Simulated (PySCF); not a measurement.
# ClOYb (Yb(O)(Cl)-): the cost of one run

Method: PBE0, Yb def2-SVP with ECP28, O def2-SVP, Cl def2-SVP; scalar-relativistic core potentials, no spin–orbit coupling; program: PySCF 2.14.0.

2 further runs of the same task are left out: 1 for a known fault of the program, 1 that didn't finish.

### 1 Where the work starts

3 atoms, charge -1, spin multiplicity 1.

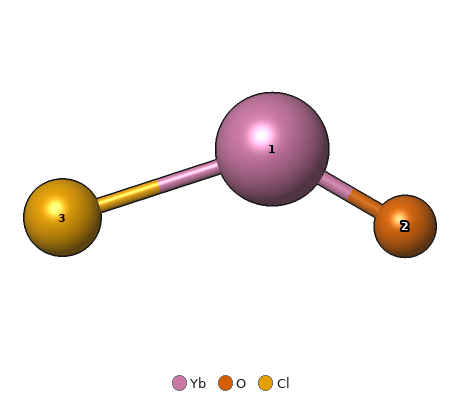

Start geometry, drawn with ytterbium pink, oxygen orange, chlorine amber; atoms are numbered from 1 in the order of the file.

Geometry (Å):

```
atom    x (Å)   y (Å)   z (Å)
 Yb1   0.0000  0.0000  0.0000
  O2   1.7275  0.0000  0.7731
 Cl3  -2.4766  0.0000  1.1083
```

Formal oxidation states: Yb +2.

### 2 SCF at the start, singlet

run.py (the lines that set the calculation)

```python
mol = gto.M(atom='''
Yb     0.00000     0.00000     0.00000
O      1.72750     0.00000     0.77310
Cl    -2.47660     0.00000     1.10830''',
    basis={'Yb': 'def2-SVP', 'O': 'def2-SVP', 'Cl': 'def2-SVP'},
    ecp={'Yb': 'def2-SVP'},
    charge=-1, spin=0)
mf = dft.RKS(mol, xc='PBE0')
mf.grids.atom_grid = (50, 194)  # f atoms: unpruned, at least (60, 302)
mf = mf.density_fit()  # fitting sets: Yb def2-universal-JKFIT, O def2-universal-JKFIT, Cl def2-universal-JKFIT
mf.conv_tol = 1e-08; mf.max_cycle = 55
mf.kernel(dm0)  # dm0: free metal ions and neutral atoms
```

Command:

```sh
OMP_NUM_THREADS=2 python run.py
```

Q: Estimate wall time and peak memory on 2 threads of Arm Neoverse V1, shared host.

About 9.3 s, with a peak of 0.43 GiB.
